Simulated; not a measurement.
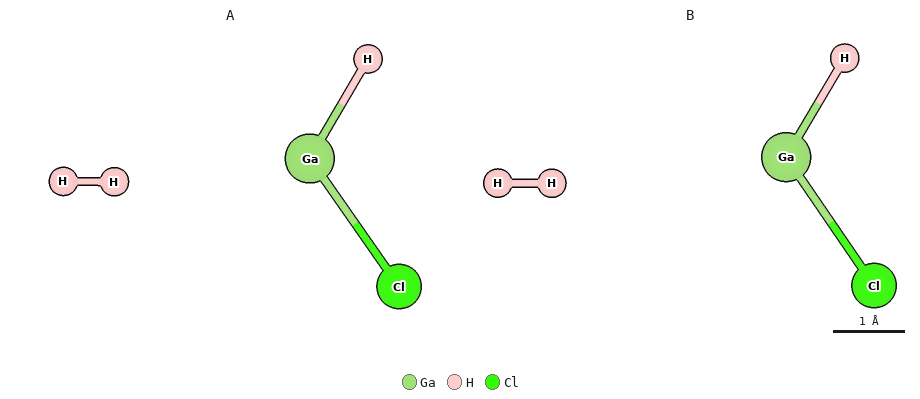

Two geometries of GaH₃Cl (multiplicity 2), drawn at one scale. One is the start of a relaxation, the other its converged end. Style: ball-and-stick. Shown at a tilt.

Computed with an electronic-structure code, UKS B3LYP-D4/def2-SVP. Set-up: collinear spin; force threshold 0.03 eV/Å; at most 50 steps.

**Which geometry has the lower energy?**

Structure B is the relaxed one. The run was meant to prepare an end point of a later path (reaction) calculation, from a guessed geometry; whether the relaxed structure still is that end point isn't judged here. After 3 geometry steps the energy has fallen by 6.28 kJ/mol. The largest force component goes from 1.8 to 0.0064 eV/Å. The atom that moves furthest after the best rigid fit is an H atom (0.36 Å). By element the largest moves are H 0.36 Å, Ga 0.23 Å, Cl 0.21 Å. Some distances before and after: H–H 0.720 → 0.762 Å, Cl–Ga 2.202 → 2.195 Å, Ga–H 1.625 → 1.620 Å. The run took 7.5 s on 1 thread of Intel(R) Xeon(R) 6975P-C (Granite Rapids) (shared host), peak memory 0.18 GiB.

Limits of the set-up: the start holds two separate molecules, 2.8 Å apart at their closest, whose relative position is a soft coordinate.
